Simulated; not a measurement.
# Nudged elastic band of Ga$_{32}$AlP$_{32}$ (part 1 of 4)

- system: Ga$_{32}$AlP$_{32}$ (defect cell, 65 atoms in the cell)
- method: DFT, PBEsol, PAW, plane waves

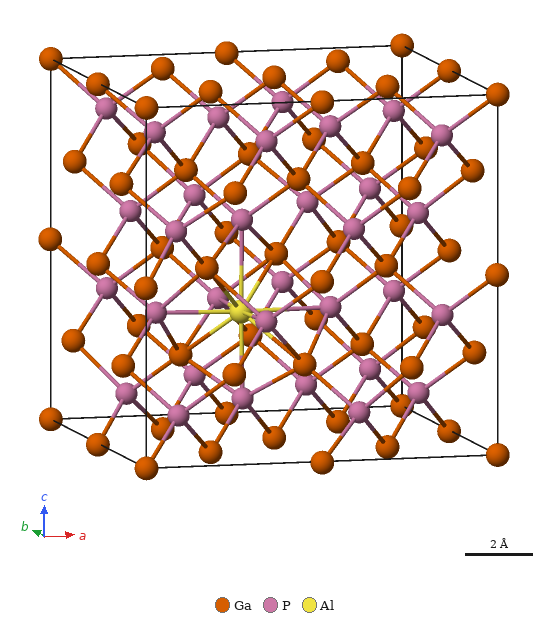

Figure 1. The starting structure (ball-and-stick view of the cell of the calculation, seen slightly off an axis). An atom can appear more than once, as a periodic image. Near neighbours in the periodic cell (some may lie outside the picture): Ga has 4 P at 2.33 to 2.38 Å; Ga has 1 Al at 2.58 to 2.59 Å and 4 P at 2.28 to 2.44 Å; P has 4 Ga at 2.28 to 2.36 Å; P has 1 Al at 2.62 to 2.78 Å and 4 Ga at 2.37 to 2.44 Å; Al has 4 Ga at 2.58 to 2.59 Å and 6 P at 2.62 to 2.78 Å.

Input file
```yaml
crystal:
  lattice:
    - [10.876976, 0.000000, 0.000000]
    - [0.000000, 10.876976, 0.000000]
    - [0.000000, 0.000000, 10.876976]
  atoms:
    - { symbol: Ga, position: [0.000342, 0.000091, 0.999626] }
    - { symbol: Ga, position: [0.997780, 0.997545, 0.499566] }
    - { symbol: Ga, position: [0.997975, 0.499994, 0.997392] }
    - { symbol: Ga, position: [0.998776, 0.499744, 0.499021] }
    - { symbol: Ga, position: [0.500217, 0.997719, 0.997372] }
    - { symbol: Ga, position: [0.500001, 0.998532, 0.499036] }
    - { symbol: Ga, position: [0.499649, 0.499417, 0.998021] }
    - { symbol: Ga, position: [0.507972, 0.507767, 0.507101], spin: 0.091 }
    - { symbol: Ga, position: [0.250895, 0.250649, 0.001185] }
    - { symbol: Ga, position: [0.236398, 0.236177, 0.514541], spin: 0.091 }
    - { symbol: Ga, position: [0.251866, 0.754636, 0.996661] }
    - { symbol: Ga, position: [0.249288, 0.750640, 0.500093] }
    - { symbol: Ga, position: [0.754907, 0.251615, 0.996644] }
    - { symbol: Ga, position: [0.750874, 0.249040, 0.500097] }
    - { symbol: Ga, position: [0.749493, 0.749252, 0.999410] }
    - { symbol: Ga, position: [0.751554, 0.751298, 0.497836] }
    - { symbol: Ga, position: [0.250700, 0.001812, 0.249873] }
    - { symbol: Ga, position: [0.252000, 0.997019, 0.754396] }
    - { symbol: Ga, position: [0.237386, 0.514819, 0.236390], spin: 0.091 }
    - { symbol: Ga, position: [0.248875, 0.500573, 0.749850] }
    - { symbol: Ga, position: [0.754919, 0.997197, 0.251281] }
    - { symbol: Ga, position: [0.749444, 0.999727, 0.748708] }
    - { symbol: Ga, position: [0.750759, 0.500565, 0.248211] }
    - { symbol: Ga, position: [0.751595, 0.498484, 0.751068] }
    - { symbol: Ga, position: [0.002042, 0.250456, 0.249881] }
    - { symbol: Ga, position: [0.997269, 0.251760, 0.754414] }
    - { symbol: Ga, position: [0.997457, 0.754664, 0.251297] }
    - { symbol: Ga, position: [0.999974, 0.749218, 0.748710] }
    - { symbol: Ga, position: [0.515119, 0.237122, 0.236328], spin: 0.091 }
    - { symbol: Ga, position: [0.500830, 0.248650, 0.749855] }
    - { symbol: Ga, position: [0.500812, 0.750530, 0.248242] }
    - { symbol: Ga, position: [0.498726, 0.751337, 0.751070] }
    - { symbol: P, position: [0.125542, 0.125302, 0.124654] }
    - { symbol: P, position: [0.116019, 0.115786, 0.637364] }
    - { symbol: P, position: [0.116522, 0.637356, 0.115783] }
    - { symbol: P, position: [0.124667, 0.624659, 0.623996] }
    - { symbol: P, position: [0.637627, 0.116245, 0.115745] }
    - { symbol: P, position: [0.624898, 0.124428, 0.623999] }
    - { symbol: P, position: [0.624716, 0.624489, 0.123867] }
    - { symbol: P, position: [0.630519, 0.630272, 0.629810] }
    - { symbol: P, position: [0.376251, 0.375999, 0.128782], spin: 0.091 }
    - { symbol: P, position: [0.373894, 0.373658, 0.624648], spin: 0.091 }
    - { symbol: P, position: [0.376208, 0.876836, 0.125514] }
    - { symbol: P, position: [0.375321, 0.875104, 0.624817] }
    - { symbol: P, position: [0.877085, 0.375965, 0.125501] }
    - { symbol: P, position: [0.875352, 0.375071, 0.624817] }
    - { symbol: P, position: [0.875065, 0.874802, 0.123386] }
    - { symbol: P, position: [0.874453, 0.874214, 0.624898] }
    - { symbol: P, position: [0.376412, 0.129134, 0.375630], spin: 0.091 }
    - { symbol: P, position: [0.376292, 0.125890, 0.876331] }
    - { symbol: P, position: [0.374096, 0.625182, 0.373295], spin: 0.091 }
    - { symbol: P, position: [0.375067, 0.625211, 0.874610] }
    - { symbol: P, position: [0.877113, 0.125987, 0.375516] }
    - { symbol: P, position: [0.875027, 0.123704, 0.874396] }
    - { symbol: P, position: [0.875270, 0.625268, 0.374459] }
    - { symbol: P, position: [0.874608, 0.625298, 0.873920] }
    - { symbol: P, position: [0.129366, 0.376155, 0.375612], spin: 0.091 }
    - { symbol: P, position: [0.126133, 0.376056, 0.876349] }
    - { symbol: P, position: [0.126235, 0.876891, 0.375524] }
    - { symbol: P, position: [0.123956, 0.874769, 0.874412] }
    - { symbol: P, position: [0.625445, 0.373856, 0.373270], spin: 0.091 }
    - { symbol: P, position: [0.625459, 0.374825, 0.874621] }
    - { symbol: P, position: [0.625520, 0.875019, 0.374471] }
    - { symbol: P, position: [0.625541, 0.874367, 0.873927] }
    - { symbol: Al, position: [0.370016, 0.369665, 0.370806], spin: 0.091 }
  symmetry: { detect: false }
kpoints:
  mp_grid: { grid: [1, 1, 1], shift: [0.25, 0.25, 0.25] }
hamiltonian:
  xc: pbesol
magnetization:
  spin_polarized: true
scf:
  occupations: { method: fermi_dirac, width: 0.01 }
neb:
  images: 5
  f_tol: 0.06
  max_iterations: 90
  relax_end_points: true
  final_atoms:
    - { symbol: Ga, position: [0.000342, 0.000091, 0.999626] }
    - { symbol: Ga, position: [0.997780, 0.997545, 0.499566] }
    - { symbol: Ga, position: [0.997975, 0.499994, 0.997392] }
    - { symbol: Ga, position: [0.998776, 0.499744, 0.499021] }
    - { symbol: Ga, position: [0.500217, 0.997719, 0.997372] }
    - { symbol: Ga, position: [0.500001, 0.998532, 0.499036] }
    - { symbol: Ga, position: [0.499649, 0.499417, 0.998021] }
    - { symbol: Ga, position: [0.507972, 0.507767, 0.507101], spin: 0.091 }
    - { symbol: Ga, position: [0.250895, 0.250649, 0.001185] }
    - { symbol: Ga, position: [0.236398, 0.236177, 0.514541], spin: 0.091 }
    - { symbol: Ga, position: [0.251866, 0.754636, 0.996661] }
    - { symbol: Ga, position: [0.249288, 0.750640, 0.500093] }
    - { symbol: Ga, position: [0.754907, 0.251615, 0.996644] }
    - { symbol: Ga, position: [0.750874, 0.249040, 0.500097] }
    - { symbol: Ga, position: [0.749493, 0.749252, 0.999410] }
    - { symbol: Ga, position: [0.751554, 0.751298, 0.497836] }
    - { symbol: Ga, position: [0.250700, 0.001812, 0.249873] }
    - { symbol: Ga, position: [0.252000, 0.997019, 0.754396] }
    - { symbol: Ga, position: [0.237386, 0.514819, 0.236390], spin: 0.091 }
    - { symbol: Ga, position: [0.248875, 0.500573, 0.749850] }
    - { symbol: Ga, position: [0.754919, 0.997197, 0.251281] }
    - { symbol: Ga, position: [0.749444, 0.999727, 0.748708] }
    - { symbol: Ga, position: [0.750759, 0.500565, 0.248211] }
    - { symbol: Ga, position: [0.751595, 0.498484, 0.751068] }
    - { symbol: Ga, position: [0.002042, 0.250456, 0.249881] }
    - { symbol: Ga, position: [0.997269, 0.251760, 0.754414] }
    - { symbol: Ga, position: [0.997457, 0.754664, 0.251297] }
    - { symbol: Ga, position: [0.999974, 0.749218, 0.748710] }
    - { symbol: Ga, position: [0.515119, 0.237122, 0.236328], spin: 0.091 }
    - { symbol: Ga, position: [0.500830, 0.248650, 0.749855] }
    - { symbol: Ga, position: [0.500812, 0.750530, 0.248242] }
    - { symbol: Ga, position: [0.498726, 0.751337, 0.751070] }
    - { symbol: P, position: [0.125542, 0.125302, 0.124654] }
    - { symbol: P, position: [0.116019, 0.115786, 0.637364] }
    - { symbol: P, position: [0.116522, 0.637356, 0.115783] }
    - { symbol: P, position: [0.124667, 0.624659, 0.623996] }
    - { symbol: P, position: [0.637627, 0.116245, 0.115745] }
    - { symbol: P, position: [0.624898, 0.124428, 0.623999] }
    - { symbol: P, position: [0.624716, 0.624489, 0.123867] }
    - { symbol: P, position: [0.630519, 0.630272, 0.629810] }
    - { symbol: P, position: [0.376251, 0.375999, 0.128782], spin: 0.091 }
    - { symbol: P, position: [0.373894, 0.373658, 0.624648], spin: 0.091 }
    - { symbol: P, position: [0.376208, 0.876836, 0.125514] }
    - { symbol: P, position: [0.375321, 0.875104, 0.624817] }
    - { symbol: P, position: [0.877085, 0.375965, 0.125501] }
    - { symbol: P, position: [0.875352, 0.375071, 0.624817] }
    - { symbol: P, position: [0.875065, 0.874802, 0.123386] }
    - { symbol: P, position: [0.874453, 0.874214, 0.624898] }
    - { symbol: P, position: [0.376412, 0.129134, 0.375630], spin: 0.091 }
    - { symbol: P, position: [0.376292, 0.125890, 0.876331] }
    - { symbol: P, position: [0.374096, 0.625182, 0.373295], spin: 0.091 }
    - { symbol: P, position: [0.375067, 0.625211, 0.874610] }
    - { symbol: P, position: [0.877113, 0.125987, 0.375516] }
    - { symbol: P, position: [0.875027, 0.123704, 0.874396] }
    - { symbol: P, position: [0.875270, 0.625268, 0.374459] }
    - { symbol: P, position: [0.874608, 0.625298, 0.873920] }
    - { symbol: P, position: [0.129366, 0.376155, 0.375612], spin: 0.091 }
    - { symbol: P, position: [0.126133, 0.376056, 0.876349] }
    - { symbol: P, position: [0.126235, 0.876891, 0.375524] }
    - { symbol: P, position: [0.123956, 0.874769, 0.874412] }
    - { symbol: P, position: [0.625445, 0.373856, 0.373270], spin: 0.091 }
    - { symbol: P, position: [0.625459, 0.374825, 0.874621] }
    - { symbol: P, position: [0.625520, 0.875019, 0.374471] }
    - { symbol: P, position: [0.625541, 0.874367, 0.873927] }
    - { symbol: Al, position: [0.245016, 0.244665, 0.245806], spin: 0.091 }
```

Machine: 1 × NVIDIA H100 80GB HBM3, 4 threads of AMD EPYC, 65 GiB of memory available, shared host.

Run as:
```bash
dft run in.yaml --threads 4 --pin off --max-ram 61750MiB --runs-dir r --events-out ev --progress --plain --backend cuda --devices 0, --max-vram 37GiB
```

Output
```
Pseudopotentials: kind: paw
Functional definition: PBEsol
  exchange = pbesol_x
  correlation = pbesol_c
parallel-image band execution: 3 concurrent image workers
NEB image 0
Crystal: 65 atoms, lattice volume = 1286.840 Å³
Basis set: ecut = 420 eV, 25269 PW (Γ), exchange–correlation on 150×150×150 points (8 copies of the dense FFT grid, shifted against one another)
Bands: 356, of which v1, the nominal top of the filled ones, is band 290 counted from 1 (289 counted from 0)
Symmetry: 1 space group operations
k-points: 1
Non-local potential: Ga, projectors of the file, l = 0: 2, l = 1: 2, l = 2: 3, l = 3: 1
Non-local potential: P, projectors of the file, l = 0: 2, l = 1: 2, l = 2: 2
Non-local potential: Al, projectors of the file, l = 0: 2, l = 1: 2, l = 2: 1
PAW form: soft (Blöchl's): semilocal exchange-correlation on the pseudo side does not see the compensation charge
PAW frozen core: Ga, regenerated for the run's functional, and the local potential with it (the file was generated under x = pbe(κ = 0.804, μ = 0.2195149727645171), c = pbe(β = 0.06672455060314922))
PAW frozen core: P, regenerated for the run's functional, and the local potential with it (the file was generated under x = pbe(κ = 0.804, μ = 0.2195149727645171), c = pbe(β = 0.06672455060314922))
PAW frozen core: Al, regenerated for the run's functional, and the local potential with it (the file was generated under x = pbe(κ = 0.804, μ = 0.2195149727645171), c = pbe(β = 0.06672455060314922))
PAW one-centre angular grid: Ga, 590 points (default); XC on 64 Gauss nodes
PAW one-centre angular grid: P, 110 points (default); XC on 64 Gauss nodes
PAW one-centre angular grid: Al, 110 points (default); XC on 64 Gauss nodes
Initial density: superposition of atomic densities (chi_scale 0.1, normalization cell, long waves kept (reshape's long-wave potential 0.07 eV rms))
Starting moments: Σ|m| = 1.001 μB on 11 of 65 sites
Initial wavefunctions: pseudopotential atomic-orbital guess
Functional: x = pbesol(κ = 0.804, μ = 0.12345679012345678), c = pbesol(β = 0.046)
SCF iter   1: F=—  HF=-144018.815155 eV  |F-HF|=—  |Δ(HF+E_count)|=         —  Δρ=2.21e-2 (↑2.19e-2 ↓2.21e-2)  dr2=2.90e1  dr2_m=7.26e-2  M=0.509 μB ∫|m|=0.550 μB  β_m=0.30  ethr=3.10e-3  ⟨swp⟩=8.0  Hψ=2926  notcnv=0
preconditioner: auto → Resta (q_TF=auto, 2.388 Å⁻¹)  ε∞=4.5  [insulator: Δε(μ)=0.022 eV  Ē_g=13.294 eV  σ=0.010 eV  W_gap=0.51  n_scr=304 (ndim 8)  ℏωp=24.9 eV  f_vac=0.000  D(μ)=37.05/eV (n_scr^D=250)  ε∞_Penn≈4.5]
spin=Collinear: Resta preconditioning applied to the charge; magnetization (m = ρ↑ − ρ↓) channel mixes plain (no charge-response kernel on spin).
SCF iter   2: F=—  HF=-144013.704240 eV  |F-HF|=—  |Δ(HF+E_count)|=    5.11e0  Δρ=1.60e-2 (↑1.57e-2 ↓1.60e-2)  dr2=1.31e1  dr2_m=3.67e-2  M=0.519 μB ∫|m|=0.562 μB  β_m=0.30  ethr=3.10e-3  ⟨swp⟩=2.0  Hψ=843  notcnv=0  defer=109
SCF iter   3: F=—  HF=-144010.508794 eV  |F-HF|=—  |Δ(HF+E_count)|=    3.20e0  Δρ=4.94e-3 (↑4.62e-3 ↓4.94e-3)  dr2=9.68e-1  dr2_m=1.86e-2  M=0.529 μB ∫|m|=0.574 μB  β_m=0.30  ethr=2.27e-3  ⟨swp⟩=3.5  Hψ=909  notcnv=0  defer=109
SCF iter   4: F=—  HF=-144010.363164 eV  |F-HF|=—  |Δ(HF+E_count)|=   1.46e-1  Δρ=1.83e-3 (↑1.83e-3 ↓1.73e-3)  dr2=1.26e-1  dr2_m=9.42e-3  M=0.598 μB ∫|m|=0.641 μB  β_m=0.30  ethr=1.67e-4  ⟨swp⟩=3.5  Hψ=1226  notcnv=0  defer=109
SCF iter   5: F=—  HF=-144010.350244 eV  |F-HF|=—  |Δ(HF+E_count)|=   1.29e-2  Δρ=1.04e-3 (↑1.04e-3 ↓9.70e-4)  dr2=3.32e-2  dr2_m=4.87e-3  M=0.649 μB ∫|m|=0.696 μB  β_m=0.30  ethr=2.18e-5  ⟨swp⟩=5.0  Hψ=1444  notcnv=0  defer=106
SCF iter   6: F=—  HF=-144010.356985 eV  |F-HF|=—  |Δ(HF+E_count)|=   6.74e-3  Δρ=6.53e-4 (↑6.35e-4 ↓6.53e-4)  dr2=9.94e-3  dr2_m=2.59e-3  M=0.693 μB ∫|m|=0.746 μB  β_m=0.30  ethr=5.73e-6  ⟨swp⟩=2.0  Hψ=1172  notcnv=0  defer=106
SCF iter   7: F=—  HF=-144010.363262 eV  |F-HF|=—  |Δ(HF+E_count)|=   6.28e-3  Δρ=3.65e-4 (↑3.65e-4 ↓3.47e-4)  dr2=1.38e-3  dr2_m=1.42e-3  M=0.734 μB ∫|m|=0.793 μB  β_m=1.00  ethr=1.72e-6  ⟨swp⟩=3.5  Hψ=1220  notcnv=0  defer=106
SCF iter   8: F=—  HF=-144010.362002 eV  |F-HF|=—  |Δ(HF+E_count)|=   1.26e-3  Δρ=1.49e-4 (↑1.49e-4 ↓1.20e-4)  dr2=4.06e-4  dr2_m=1.52e-4  M=0.845 μB ∫|m|=0.926 μB  β_m=0.30  ethr=2.39e-7  ⟨swp⟩=3.0  Hψ=1206  notcnv=0  defer=106
SCF iter   9: F=—  HF=-144010.362382 eV  |F-HF|=—  |Δ(HF+E_count)|=   3.80e-4  Δρ=1.11e-4 (↑1.11e-4 ↓9.84e-5)  dr2=2.97e-5  dr2_m=1.19e-4  M=0.865 μB ∫|m|=0.950 μB  β_m=0.30  ethr=7.01e-8  ⟨swp⟩=2.0  Hψ=1030  notcnv=0  defer=106
SCF iter  10: F=—  HF=-144010.363316 eV  |F-HF|=—  |Δ(HF+E_count)|=   9.34e-4  Δρ=9.28e-5 (↑9.28e-5 ↓8.56e-5)  dr2=1.04e-5  dr2_m=9.02e-5  M=0.881 μB ∫|m|=0.971 μB  β_m=1.00  ethr=5.13e-9  ⟨swp⟩=3.5  Hψ=1384  notcnv=0  defer=106
SCF iter  11: F=—  HF=-144010.363647 eV  |F-HF|=—  |Δ(HF+E_count)|=   3.31e-4  Δρ=4.55e-5 (↑4.55e-5 ↓4.53e-5)  dr2=2.50e-6  dr2_m=2.40e-5  M=0.919 μB ∫|m|=1.022 μB  β_m=1.00  ethr=1.80e-9  ⟨swp⟩=3.5  Hψ=1457  notcnv=0  defer=106
SCF iter  12: F=—  HF=-144010.363741 eV  |F-HF|=—  |Δ(HF+E_count)|=   9.41e-5  Δρ=2.11e-5 (↑2.11e-5 ↓2.01e-5)  dr2=1.40e-6  dr2_m=4.80e-6  M=0.934 μB ∫|m|=1.045 μB  β_m=1.00  ethr=4.31e-10  ⟨swp⟩=4.0  Hψ=1514  notcnv=0  defer=106
SCF iter  13: F=—  HF=-144010.363763 eV  |F-HF|=—  |Δ(HF+E_count)|=   2.26e-5  Δρ=8.68e-6 (↑8.68e-6 ↓8.52e-6)  dr2=5.76e-7  dr2_m=8.24e-7  M=0.940 μB ∫|m|=1.054 μB  β_m=0.30  ethr=2.42e-10  ⟨swp⟩=3.0  Hψ=1401  notcnv=0  defer=106
Mixer restart at iter 13: flushing history
spin-set hold released at iteration 13 (site moments contracting): the magnetisation degrees of freedom join the quasi-Newton model from the next iteration; the mixer history was flushed
SCF iter  14: F=—  HF=-144010.363770 eV  |F-HF|=—  |Δ(HF+E_count)|=   6.77e-6  Δρ=6.87e-6 (↑6.87e-6 ↓6.82e-6)  dr2=1.51e-7  dr2_m=5.36e-7  M=0.941 μB ∫|m|=1.055 μB  β_m=0.65  ethr=9.94e-11  ⟨swp⟩=2.0  Hψ=1026  notcnv=0  defer=106
SCF iter  15: F=—  HF=-144010.363778 eV  |F-HF|=—  |Δ(HF+E_count)|=   7.69e-6  Δρ=2.21e-6 (↑2.21e-6 ↓1.85e-6)  dr2=4.40e-8  dr2_m=4.29e-8  M=0.943 μB ∫|m|=1.058 μB  β_m=0.67  ethr=2.60e-11  ⟨swp⟩=4.0  Hψ=1452  notcnv=0  defer=106
iter 16 did not close the SCF: its close was put off for a magnetic moment that had not settled (scf_convergence_deferred on its scf_iter line)
SCF iter  16: F=-144010.363778 eV  HF=-144010.363778 eV  |F-HF|=2.48e-8  |Δ(HF+E_count)|=   8.34e-8  Δρ=1.22e-6 (↑1.22e-6 ↓1.21e-6)  dr2=7.83e-9  dr2_m=1.62e-8  M=0.943 μB ∫|m|=1.059 μB  β_m=0.77  ethr=7.59e-12  ⟨swp⟩=2.0  Hψ=2061  notcnv=0
iter 17 did not close the SCF: its close was put off for a magnetic moment that had not settled (scf_convergence_deferred on its scf_iter line)
SCF iter  17: F=-144010.363778 eV  HF=-144010.363778 eV  |F-HF|=7.57e-10  |Δ(HF+E_count)|=   4.80e-8  Δρ=5.94e-7 (↑5.94e-7 ↓5.34e-7)  dr2=4.90e-9  dr2_m=3.18e-9  M=0.943 μB ∫|m|=1.059 μB  β_m=0.77  ethr=1.35e-12  ⟨swp⟩=2.0  Hψ=2110  notcnv=0
SCF iter  18: F=-144010.363778 eV  HF=-144010.363778 eV  |F-HF|=5.24e-10  |Δ(HF+E_count)|=   9.17e-9  Δρ=1.98e-7 (↑1.98e-7 ↓1.77e-7)  dr2=5.34e-10  dr2_m=3.88e-10  M=0.943 μB ∫|m|=1.059 μB  ethr=1.00e-12  ⟨swp⟩=1.0  Hψ=1912  notcnv=0
NSCF: frozen V_eff on 1 k-points
NEB image 6
preconditioner: auto → Kerker (q_TF=auto, 2.388 Å⁻¹)  [metal: Δε(μ)=0.020 eV  Ē_g=13.292 eV  σ=0.010 eV  W_gap=0.45  n_scr=304 (ndim 8)  ℏωp=24.9 eV  f_vac=0.000  D(μ)=40.06/eV (n_scr^D=256)]
spin=Collinear: Kerker preconditioning applied to the charge; magnetization (m = ρ↑ − ρ↓) channel mixes plain (no charge-response kernel on spin).
Mixer restart at iter 8: flushing history
spin-set hold released at iteration 8 (site moments contracting): the magnetisation degrees of freedom join the quasi-Newton model from the next iteration; the mixer history was flushed
NSCF: frozen V_eff on 1 k-points
NEB end point (image 0): max|allowed force component| = 1.098e-2 eV/Å (the criterion of neb.relax_end_points is 1.200e-2)
NEB end point (image 6): max|allowed force component| = 1.344e0 eV/Å (the criterion of neb.relax_end_points is 1.200e-2)
NEB image 0, for its relaxation
Initial density: handed on by an earlier stage of this run
Starting moments: Σ|m| = 1.001 μB on 11 of 65 sites; this step starts from the density that it was given
Initial wavefunctions: those handed on with the density
preconditioner: auto → Resta (q_TF=auto, 2.388 Å⁻¹)  ε∞=4.2  [insulator: Δε(μ)=0.063 eV  Ē_g=13.819 eV  σ=0.010 eV  W_gap=0.91  n_scr=304 (ndim 8)  ℏωp=24.9 eV  f_vac=0.002  D(μ)=12.17/eV (n_scr^D=56)  ε∞_Penn≈4.2]
spin=Collinear: Resta preconditioning applied to the charge; magnetization (m = ρ↑ − ρ↓) channel mixes plain (no charge-response kernel on spin).
NEB image 0
spin=Collinear: Resta preconditioning applied to the charge; magnetization (m = ρ↑ − ρ↓) channel mixes plain (no charge-response kernel on spin).
NSCF: frozen V_eff on 1 k-points
NEB end point (image 0): relaxed in 2 SCF iterations, 0.000000 eV lower, largest move of an atom 0.000 Å; moment 0.943 (absolute 1.029) to 0.943 (absolute 1.029) μB; not tested for a saddle point
NEB image 6, for its relaxation
preconditioner: auto → Kerker (q_TF=auto, 2.388 Å⁻¹)  [metal: Δε(μ)=0.016 eV  Ē_g=13.822 eV  σ=0.010 eV  W_gap=0.37  n_scr=304 (ndim 8)  ℏωp=24.9 eV  f_vac=0.002  D(μ)=51.32/eV (n_scr^D=436)]
spin=Collinear: Kerker preconditioning applied to the charge; magnetization (m = ρ↑ − ρ↓) channel mixes plain (no charge-response kernel on spin).
NEB image 6, for its relaxation
preconditioner: auto → Resta (q_TF=auto, 2.388 Å⁻¹)  ε∞=4.2  [insulator: Δε(μ)=0.039 eV  Ē_g=13.837 eV  σ=0.010 eV  W_gap=0.75  n_scr=304 (ndim 8)  ℏωp=24.9 eV  f_vac=0.002  D(μ)=22.56/eV (n_scr^D=122)  ε∞_Penn≈4.2]
spin=Collinear: Resta preconditioning applied to the charge; magnetization (m = ρ↑ − ρ↓) channel mixes plain (no charge-response kernel on spin).
NEB image 6, for its relaxation
preconditioner: auto → Resta (q_TF=auto, 2.388 Å⁻¹)  ε∞=4.2  [insulator: Δε(μ)=0.101 eV  Ē_g=13.831 eV  σ=0.010 eV  W_gap=0.99  n_scr=304 (ndim 8)  ℏωp=24.9 eV  f_vac=0.002  D(μ)=1.26/eV (n_scr^D=0)  ε∞_Penn≈4.2]
spin=Collinear: Resta preconditioning applied to the charge; magnetization (m = ρ↑ − ρ↓) channel mixes plain (no charge-response kernel on spin).
```

Time and hardware: the PBEsol path search behind this (65 atoms in its input) took 1.8 min on one NVIDIA H100 GPU, with 4 threads of AMD EPYC 7R13. The machine was shared, so the time is rough. The program was a development build.
